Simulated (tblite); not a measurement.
# C5H12As2: geometry relaxation (part 1 of 4)

The run: geometry relaxation of C5H12As2, SMILES [AsH2]C[As]1CCCC1. Method and program: GFN2-xTB geometry optimisation, gas phase (tblite 0.8.0).

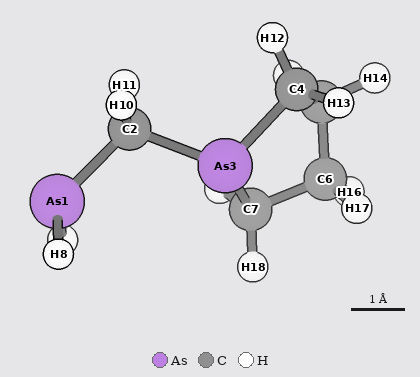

*The starting structure (ball-and-stick view, seen at a tilt; atoms are numbered from 1 in the order of the input).*

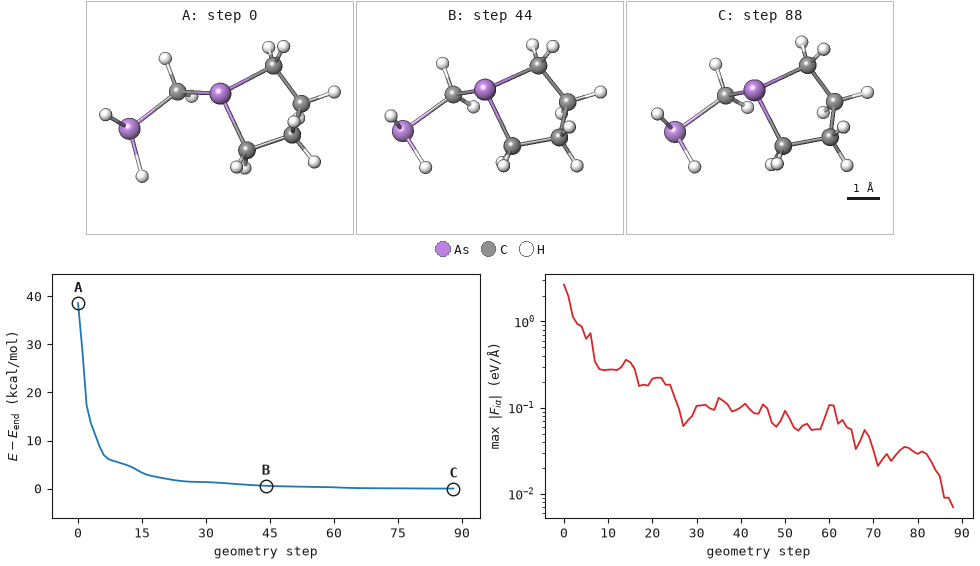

*Frames of the relaxation (ball-and-stick view, seen at a tilt) above the curves, on which the letters mark them (steps are counted from 0).*

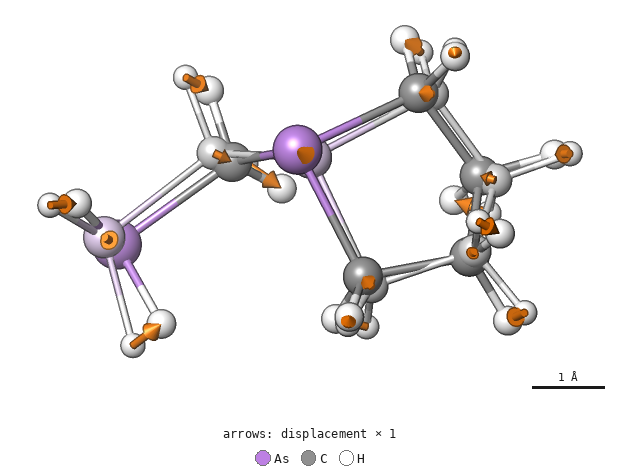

*Start (faint) and end (solid) with the displacements as orange arrows, at true length (ball-and-stick view, seen at a tilt). The two geometries are laid on each other by the best rigid fit.*

H11 moves most after the best rigid fit: 0.65 Å. By element the largest moves are H 0.65 Å, As 0.41 Å, C 0.29 Å. Among the contacts that change: As1–H9 1.565 → 1.508 Å, As1–H8 1.562 → 1.506 Å, C2–As3 1.945 → 1.990 Å, C5–C6 1.486 → 1.523 Å. Among the angles that change: H8–As1–H9 112.1° → 88.7°, C2–As1–H9 112.8° → 95.4°, C2–As1–H8 110.5° → 94.5°. The energy falls by 38.6 kcal/mol in 88 geometry steps. The largest force component goes from 2.7 to 0.007 eV/Å. (Atoms are counted from 1 in the order of the input.)

These pictures come from the run below.

The input
```
{"job": {"kind": "relax", "xc": "GFN2-xTB", "basis": "xTB"}, "charge": 0, "multiplicity": 1}
As     3.502900     0.232700    -0.463000
C      1.925700    -0.898800    -0.735600
As     0.484200    -0.541600     0.520500
C     -1.221900    -1.411200    -0.030700
C     -2.009700    -0.202300    -0.460200
C     -1.727100     0.925700     0.464900
C     -0.248200     1.302800     0.326600
H      4.143400    -0.047900     0.933800
H      3.202000     1.753200    -0.679400
H      2.246600    -1.963100    -0.546700
H      1.554400    -0.887100    -1.770700
H     -1.043600    -2.140700    -0.833400
H     -1.639600    -1.859700     0.904100
H     -3.081600    -0.498300    -0.396100
H     -1.825400     0.089300    -1.511900
H     -2.367600     1.812000     0.267000
H     -1.876800     0.682500     1.532100
H      0.055200     1.951600     1.155400
H     -0.082600     1.710200    -0.669100
```

The first line tells a small driver script what to run in tblite; the rest is the geometry in Å.

Command:
```bash
OMP_NUM_THREADS=1 python <driver script> task.json out
```

Log
```
step      E/eV     max force
  0    -584.37548    3.210
  1    -584.79689    2.528
  2    -585.29717    1.393
  3    -585.45897    1.070
  4    -585.56107    0.958
  5    -585.66504    0.685
  6    -585.74446    0.843
  7    -585.77975    0.472
  8    -585.79607    0.298
  9    -585.80625    0.314
 10    -585.81920    0.320
 11    -585.83106    0.297
 12    -585.84461    0.389
 13    -585.86243    0.381
 14    -585.88449    0.439
 15    -585.90565    0.397
 16    -585.92160    0.290
 17    -585.93220    0.225
 18    -585.94039    0.208
 19    -585.94795    0.232
 20    -585.95513    0.261
 21    -585.96225    0.255
 22    -585.96901    0.244
 23    -585.97497    0.200
 24    -585.97972    0.203
 25    -585.98348    0.154
 26    -585.98616    0.114
 27    -585.98759    0.078
 28    -585.98846    0.086
 29    -585.98937    0.092
 30    -585.99059    0.127
 31    -585.99222    0.130
 32    -585.99411    0.122
 33    -585.99617    0.130
 34    -585.99850    0.125
 35    -586.00134    0.166
 36    -586.00451    0.188
 37    -586.00749    0.147
 38    -586.01024    0.118
 39    -586.01289    0.130
 40    -586.01543    0.137
 41    -586.01785    0.137
 42    -586.01994    0.109
 43    -586.02166    0.101
 44    -586.02332    0.107
 45    -586.02503    0.130
 46    -586.02654    0.123
 47    -586.02764    0.069
 48    -586.02842    0.063
 49    -586.02915    0.079
 50    -586.03000    0.109
 51    -586.03084    0.102
 52    -586.03155    0.067
 53    -586.03219    0.069
 54    -586.03288    0.090
 55    -586.03367    0.085
 56    -586.03443    0.063
 57    -586.03504    0.058
 58    -586.03562    0.061
 59    -586.03637    0.089
 60    -586.03744    0.120
 61    -586.03901    0.121
 62    -586.04058    0.085
 63    -586.04186    0.076
 64    -586.04297    0.076
 65    -586.04379    0.065
 66    -586.04433    0.044
 67    -586.04473    0.049
 68    -586.04513    0.065
 69    -586.04548    0.056
 70    -586.04574    0.038
 71    -586.04593    0.028
 72    -586.04608    0.026
 73    -586.04621    0.031
 74    -586.04636    0.029
 75    -586.04653    0.031
 76    -586.04675    0.036
 77    -586.04700    0.037
 78    -586.04729    0.036
 79    -586.04758    0.033
 80    -586.04781    0.032
 81    -586.04800    0.032
 82    -586.04816    0.030
 83    -586.04832    0.026
 84    -586.04845    0.023
 85    -586.04853    0.018
 86    -586.04857    0.011
 87    -586.04860    0.011
 88    -586.04861    0.008
```

Trajectory as extended XYZ (Å, eV, eV/Å), 42 of the 89 frames kept, from step=0 to step=88
```
19
Properties=species:S:1:pos:R:3:forces:R:3 step=0 energy=-584.37548
As    3.5029    0.2327   -0.4630    2.3440  -0.6150  -2.1050
C     1.9257   -0.8988   -0.7356   -0.7990  -0.4790  -0.1750
As    0.4842   -0.5416    0.5205    0.5870  -0.3000   2.6790
C    -1.2219   -1.4112   -0.0307    1.1700   0.2530  -0.0450
C    -2.0097   -0.2023   -0.4602   -1.9670  -0.9500  -0.5660
C    -1.7271    0.9257    0.4649    0.0550   1.8080   0.7330
C    -0.2482    1.3028    0.3266   -0.3810  -1.0170  -0.4420
H     4.1434   -0.0479    0.9338   -1.2280   0.6400   0.0660
H     3.2020    1.7532   -0.6794   -0.6310  -0.4790   1.1220
H     2.2466   -1.9631   -0.5467   -0.0350   0.8050  -0.0730
H     1.5544   -0.8871   -1.7707    0.4640   0.2730  -0.0850
H    -1.0436   -2.1407   -0.8334   -0.4050  -0.0280   0.3470
H    -1.6396   -1.8597    0.9041    0.1560   0.0710  -0.8910
H    -3.0816   -0.4983   -0.3961    0.1930   0.4260  -0.2340
H    -1.8254    0.0893   -1.5119    0.1350  -0.1230   0.4510
H    -2.3676    1.8120    0.2670    0.1500  -0.3860  -0.0580
H    -1.8768    0.6825    1.5321   -0.2290  -0.3510  -0.3530
H     0.0552    1.9516    1.1554    0.1620   0.0480  -0.4330
H    -0.0826    1.7102   -0.6691    0.2590   0.4040   0.0620
19
Properties=species:S:1:pos:R:3:forces:R:3 step=2 energy=-585.29717
As    3.6168    0.1978   -0.5717    0.3840  -0.3270  -0.6700
C     1.8938   -0.9101   -0.7356    0.3680   0.7330   0.3300
As    0.5149   -0.5559    0.6505    0.2790   0.0390   0.4030
C    -1.1732   -1.3905   -0.0307   -0.1070   0.3590   0.0880
C    -2.0652   -0.2225   -0.4672    1.1360   0.6210   0.5140
C    -1.7306    0.9724    0.4795   -0.2370  -1.1370  -0.4480
C    -0.2591    1.2620    0.3131    0.3060   0.1470   0.2220
H     4.0760   -0.0124    0.9323   -0.8780   0.4750  -0.5360
H     3.1699    1.7225   -0.6187   -0.1720  -0.8540   0.6850
H     2.2457   -1.9278   -0.5502    0.0550  -0.1110   0.0050
H     1.5741   -0.8725   -1.7782   -0.0860   0.1960  -0.0180
H    -1.0613   -2.1438   -0.8170    0.0630   0.0810   0.1470
H    -1.6308   -1.8576    0.8578    0.0750  -0.0880  -0.3110
H    -3.0960   -0.4844   -0.4068   -0.8410  -0.1520  -0.0330
H    -1.8212    0.0823   -1.4911   -0.0870  -0.0580   0.0940
H    -2.3680    1.8079    0.2622   -0.2860   0.5490  -0.1340
H    -1.8900    0.6659    1.5186   -0.2280  -0.0780  -0.0250
H     0.0628    1.9487    1.1253    0.0460  -0.1880  -0.5190
H    -0.0683    1.7272   -0.6644    0.2080  -0.2070   0.2060
19
Properties=species:S:1:pos:R:3:forces:R:3 step=4 energy=-585.56107
As    3.6799    0.1703   -0.6449   -0.4940   0.0390   0.2550
C     1.9006   -0.8843   -0.7237    0.6700   0.3520   0.0730
As    0.5406   -0.5585    0.7208    0.0360   0.2020  -0.5830
C    -1.1537   -1.3690   -0.0269   -0.1340   0.0040   0.1070
C    -2.0595   -0.2141   -0.4529    0.1050   0.0410  -0.0140
C    -1.7413    0.9591    0.4706   -0.0380  -0.0820  -0.0670
C    -0.2537    1.2465    0.3160   -0.0080  -0.0150   0.1330
H     4.0043    0.0257    0.9017   -0.5300   0.2700  -0.7510
H     3.1493    1.6645   -0.5604    0.0770  -0.8770   0.2980
H     2.2468   -1.9146   -0.5518   -0.0340   0.0280  -0.0140
H     1.5783   -0.8557   -1.7773   -0.1930   0.2060   0.3540
H    -1.0646   -2.1384   -0.8024    0.2620   0.2300   0.0170
H    -1.6245   -1.8614    0.8260   -0.0380  -0.1350   0.1590
H    -3.1245   -0.4814   -0.4136    0.2170  -0.0180   0.0220
H    -1.8223    0.0777   -1.4785   -0.0520   0.0270  -0.0390
H    -2.3760    1.8235    0.2551    0.0990   0.0120  -0.0270
H    -1.9074    0.6543    1.5108   -0.2030  -0.0010  -0.0340
H     0.0692    1.9423    1.0923    0.0750   0.1330   0.0270
H    -0.0514    1.7227   -0.6531    0.1840  -0.4160   0.0840
19
Properties=species:S:1:pos:R:3:forces:R:3 step=6 energy=-585.74446
As    3.6876    0.1539   -0.6772   -0.1970   0.0420   0.1440
C     1.9518   -0.8428   -0.7112   -0.1310  -0.3710  -0.1790
As    0.5609   -0.5457    0.7262   -0.0660   0.0450  -0.3360
C    -1.1489   -1.3549   -0.0164    0.1110  -0.1910   0.0510
C    -2.0499   -0.2081   -0.4462   -0.5240  -0.3570  -0.3810
C    -1.7499    0.9483    0.4627    0.1890   0.7320   0.3740
C    -0.2508    1.2349    0.3282   -0.1700  -0.0680   0.0010
H     3.9146    0.0720    0.8249   -0.1590  -0.0040  -0.1910
H     3.1399    1.5593   -0.4977   -0.0760  -0.1920   0.0270
H     2.2455   -1.9021   -0.5540    0.0000   0.2460  -0.0310
H     1.5671   -0.8274   -1.7489   -0.0590   0.2320   0.3500
H    -1.0461   -2.1170   -0.7919    0.2770   0.1440  -0.1330
H    -1.6229   -1.8739    0.8169   -0.0100  -0.0400   0.2780
H    -3.1270   -0.4808   -0.4163    0.5150   0.0190   0.0570
H    -1.8264    0.0768   -1.4741    0.0390   0.0470  -0.1300
H    -2.3735    1.8345    0.2478    0.2490  -0.2630  -0.0080
H    -1.9353    0.6464    1.5025   -0.1340   0.0450  -0.0610
H     0.0792    1.9487    1.0727    0.0410   0.2550   0.3170
H    -0.0257    1.6873   -0.6403    0.1040  -0.3210  -0.1490
19
Properties=species:S:1:pos:R:3:forces:R:3 step=9 energy=-585.80625
As    3.6752    0.1490   -0.6798   -0.0360  -0.0510  -0.0860
C     1.9509   -0.8492   -0.7130   -0.1660   0.0440   0.0670
As    0.5602   -0.5417    0.7065   -0.0200  -0.0530   0.1940
C    -1.1468   -1.3606   -0.0112    0.0200   0.0340  -0.0170
C    -2.0528   -0.2124   -0.4551    0.2720   0.1210   0.0990
C    -1.7432    0.9637    0.4709    0.0010  -0.2000  -0.1110
C    -0.2523    1.2389    0.3365    0.1190   0.0800   0.0730
H     3.8841    0.0795    0.8014   -0.0600  -0.0830   0.1170
H     3.1276    1.5288   -0.4825   -0.1810   0.0920  -0.0150
H     2.2476   -1.8930   -0.5568    0.0240  -0.1290  -0.0440
H     1.5549   -0.8038   -1.7276   -0.1580   0.1170  -0.1350
H    -1.0190   -2.1035   -0.8000    0.1660   0.0260  -0.0450
H    -1.6204   -1.8787    0.8328    0.0920   0.0290  -0.0160
H    -3.1070   -0.4848   -0.4120   -0.0590  -0.0680   0.0310
H    -1.8255    0.0790   -1.4833    0.0200  -0.0150  -0.0160
H    -2.3611    1.8310    0.2432    0.0090   0.1200  -0.0700
H    -1.9516    0.6500    1.4997   -0.0620   0.0640   0.0160
H     0.0826    1.9633    1.0851   -0.0140   0.0240  -0.0060
H    -0.0131    1.6536   -0.6470    0.0350  -0.1520  -0.0370
19
Properties=species:S:1:pos:R:3:forces:R:3 step=11 energy=-585.83106
As    3.6668    0.1411   -0.6915   -0.2370   0.0900   0.1550
C     1.9295   -0.8555   -0.7109    0.0930   0.1410  -0.0100
As    0.5582   -0.5451    0.7170    0.0630  -0.0070   0.2770
C    -1.1391   -1.3624   -0.0097    0.1000   0.1070  -0.0120
C    -2.0403   -0.2100   -0.4565    0.1460   0.0320   0.0930
C    -1.7369    0.9666    0.4709   -0.0400  -0.1450  -0.1290
C    -0.2446    1.2454    0.3466    0.0840  -0.1130   0.0440
H     3.8589    0.0753    0.7999   -0.0100  -0.1040   0.0120
H     3.1004    1.5206   -0.4745   -0.0960   0.0060  -0.0810
H     2.2502   -1.8955   -0.5638   -0.1290  -0.0900  -0.1210
H     1.5329   -0.7767   -1.7250   -0.1620  -0.0200  -0.0670
H    -0.9855   -2.0920   -0.8095    0.0610   0.0210   0.0870
H    -1.6097   -1.8785    0.8411    0.0840   0.0130  -0.1970
H    -3.0935   -0.4921   -0.4065   -0.0320  -0.0090   0.0000
H    -1.8220    0.0790   -1.4902    0.0340  -0.0370   0.0870
H    -2.3495    1.8361    0.2335    0.0000   0.1030  -0.0800
H    -1.9681    0.6585    1.4980    0.0150   0.0650  -0.0220
H     0.0838    1.9770    1.0944   -0.0050  -0.0240  -0.1620
H    -0.0014    1.6176   -0.6555    0.0300  -0.0280   0.1240
19
Properties=species:S:1:pos:R:3:forces:R:3 step=13 energy=-585.86243
As    3.6395    0.1376   -0.6969   -0.2320   0.1690   0.2500
C     1.9061   -0.8556   -0.7103    0.1070   0.0100  -0.0800
As    0.5628   -0.5504    0.7557    0.1650   0.0390   0.0220
C    -1.1169   -1.3562   -0.0082    0.2000   0.0620   0.0450
C    -2.0184   -0.2077   -0.4538   -0.2200  -0.1590  -0.0810
C    -1.7308    0.9662    0.4640    0.0280   0.2490   0.0860
C    -0.2300    1.2419    0.3626   -0.1020  -0.2480  -0.0200
H     3.8223    0.0617    0.7990    0.0220  -0.0930  -0.0370
H     3.0545    1.5096   -0.4690   -0.0500   0.0020  -0.0910
H     2.2412   -1.9025   -0.5844   -0.2960   0.1190  -0.1950
H     1.4909   -0.7420   -1.7237   -0.0840  -0.1360   0.2120
H    -0.9356   -2.0745   -0.8143    0.0030   0.0310   0.1480
H    -1.5886   -1.8780    0.8349   -0.0040  -0.0780  -0.1930
H    -3.0754   -0.5016   -0.3995    0.1300   0.0460  -0.0230
H    -1.8137    0.0758   -1.4917    0.0690  -0.0260   0.0900
H    -2.3320    1.8487    0.2136    0.0970  -0.0830  -0.0760
H    -1.9892    0.6750    1.4925    0.0770   0.0560  -0.0840
H     0.0856    1.9939    1.0930    0.0260  -0.0230  -0.1800
H     0.0179    1.5673   -0.6559    0.0620   0.0640   0.2070
19
Properties=species:S:1:pos:R:3:forces:R:3 step=15 energy=-585.90565
As    3.5854    0.1456   -0.6855    0.0910   0.0870   0.0200
C     1.8782   -0.8523   -0.7124   -0.1120  -0.0860   0.0140
As    0.5809   -0.5560    0.8102    0.1440   0.0470  -0.3170
C    -1.0745   -1.3420   -0.0030    0.0720  -0.0580   0.1040
C    -1.9941   -0.2102   -0.4505   -0.2280  -0.1150  -0.0970
C    -1.7213    0.9728    0.4558    0.0780   0.2710   0.1510
C    -0.2146    1.2227    0.3839   -0.1350  -0.0670  -0.0410
H     3.7799    0.0327    0.8022   -0.0120  -0.0100   0.0250
H     2.9869    1.5040   -0.4720   -0.0850   0.0960   0.0270
H     2.2058   -1.9078   -0.6278   -0.3070   0.1900  -0.1660
H     1.4261   -0.7079   -1.7107   -0.0180  -0.1390   0.3370
H    -0.8681   -2.0504   -0.8097    0.0230   0.0190   0.0770
H    -1.5600   -1.8832    0.8109   -0.1020  -0.1970  -0.0100
H    -3.0474   -0.5132   -0.3915    0.1210   0.0030  -0.0240
H    -1.7968    0.0692   -1.4872    0.0850   0.0060  -0.0230
H    -2.3032    1.8634    0.1798    0.1390  -0.1540  -0.0780
H    -2.0098    0.7029    1.4805    0.0760   0.0330  -0.0330
H     0.0891    2.0122    1.0754    0.0690  -0.0360  -0.0640
H     0.0475    1.5066   -0.6405    0.1000   0.1100   0.0960
19
Properties=species:S:1:pos:R:3:forces:R:3 step=17 energy=-585.93220
As    3.5568    0.1566   -0.6753    0.1780  -0.0040  -0.1370
C     1.8582   -0.8508   -0.7108   -0.0840   0.0510   0.0940
As    0.5987   -0.5563    0.8234   -0.0230   0.0130  -0.1290
C    -1.0494   -1.3366    0.0058   -0.1400  -0.1000   0.0520
C    -1.9843   -0.2138   -0.4497    0.1170   0.0450   0.0470
C    -1.7129    0.9821    0.4546    0.0250  -0.1210  -0.0400
C    -0.2100    1.2102    0.3943    0.0770   0.1330  -0.0570
H     3.7575    0.0143    0.8070   -0.0430   0.0570   0.0600
H     2.9435    1.5088   -0.4739   -0.0860   0.0940   0.1080
H     2.1665   -1.9043   -0.6628   -0.1430  -0.0390  -0.0500
H     1.3854   -0.6979   -1.6870   -0.0970  -0.0010   0.0560
H    -0.8284   -2.0364   -0.8022    0.0390  -0.0120  -0.0070
H    -1.5493   -1.8983    0.7954   -0.0760  -0.1740   0.0730
H    -3.0289   -0.5210   -0.3884   -0.0460  -0.0530  -0.0180
H    -1.7820    0.0654   -1.4854    0.0600  -0.0030  -0.0280
H    -2.2804    1.8664    0.1548    0.0460   0.0000  -0.0860
H    -2.0158    0.7217    1.4734    0.0380   0.0250   0.0630
H     0.0953    2.0188    1.0602    0.0860  -0.0350   0.0660
H     0.0698    1.4803   -0.6258    0.0730   0.1250  -0.0680
19
Properties=species:S:1:pos:R:3:forces:R:3 step=19 energy=-585.94795
As    3.5484    0.1631   -0.6784   -0.0410   0.0260  -0.0160
C     1.8413   -0.8470   -0.7051    0.0710   0.0610  -0.0460
As    0.6080   -0.5551    0.8247   -0.1460  -0.0010   0.1800
C    -1.0414   -1.3408    0.0154   -0.1080  -0.0830  -0.0010
C    -1.9733   -0.2160   -0.4480    0.1200  -0.0110   0.0680
C    -1.7047    0.9844    0.4528    0.0270  -0.1340  -0.1010
C    -0.2019    1.2101    0.3973    0.1360   0.0900  -0.0570
H     3.7350    0.0084    0.8099   -0.0150   0.0750  -0.0120
H     2.9084    1.5124   -0.4646    0.0050  -0.0170   0.0810
H     2.1313   -1.9033   -0.6889   -0.0360  -0.1160   0.0340
H     1.3505   -0.6876   -1.6658   -0.1240   0.1040  -0.1200
H    -0.7974   -2.0265   -0.7982   -0.0120  -0.0420  -0.0130
H    -1.5472   -1.9206    0.7914   -0.0230  -0.0840   0.0230
H    -3.0164   -0.5293   -0.3876   -0.0460  -0.0100  -0.0320
H    -1.7680    0.0625   -1.4860    0.0470  -0.0440   0.0520
H    -2.2607    1.8671    0.1321   -0.0080   0.0290  -0.0520
H    -2.0189    0.7359    1.4720    0.0610   0.0370   0.0200
H     0.1061    2.0226    1.0566    0.0720  -0.0360   0.0900
H     0.0910    1.4687   -0.6217    0.0200   0.1560  -0.0980
19
Properties=species:S:1:pos:R:3:forces:R:3 step=21 energy=-585.96225
As    3.5409    0.1714   -0.6829   -0.2230   0.0410   0.1160
C     1.8297   -0.8418   -0.7043   -0.0030  -0.0650  -0.1230
As    0.6060   -0.5539    0.8362   -0.0880  -0.0140   0.1500
C    -1.0416   -1.3520    0.0248    0.0640  -0.0410   0.0090
C    -1.9604   -0.2216   -0.4436   -0.0770  -0.1080  -0.0110
C    -1.6942    0.9821    0.4464    0.0710   0.1190  -0.0150
C    -0.1872    1.2155    0.3941    0.0110  -0.0510  -0.0280
H     3.7156    0.0098    0.8120    0.0140   0.0680  -0.0900
H     2.8793    1.5159   -0.4499    0.0710  -0.0950   0.0340
H     2.0961   -1.9082   -0.7093    0.0290   0.0100   0.0590
H     1.3131   -0.6725   -1.6535   -0.0290   0.1400  -0.0630
H    -0.7737   -2.0221   -0.7949   -0.0590  -0.0630   0.0040
H    -1.5490   -1.9480    0.7897    0.0000  -0.0070  -0.0310
H    -3.0077   -0.5361   -0.3900    0.0440   0.0630  -0.0300
H    -1.7514    0.0564   -1.4824    0.0510  -0.0870   0.0790
H    -2.2432    1.8667    0.1088   -0.0050  -0.0550  -0.0010
H    -2.0150    0.7507    1.4713    0.1030   0.0470  -0.0890
H     0.1218    2.0223    1.0604    0.0330  -0.0330   0.0560
H     0.1110    1.4744   -0.6252   -0.0050   0.1320  -0.0260
```

Timing: the GFN2-xTB geometry optimisation behind this (19 atoms in its input) took 1.2 s of wall time on one thread of Arm Neoverse N1, with a peak memory of 0.18 GiB. The host was shared with other jobs, which can slow a run.
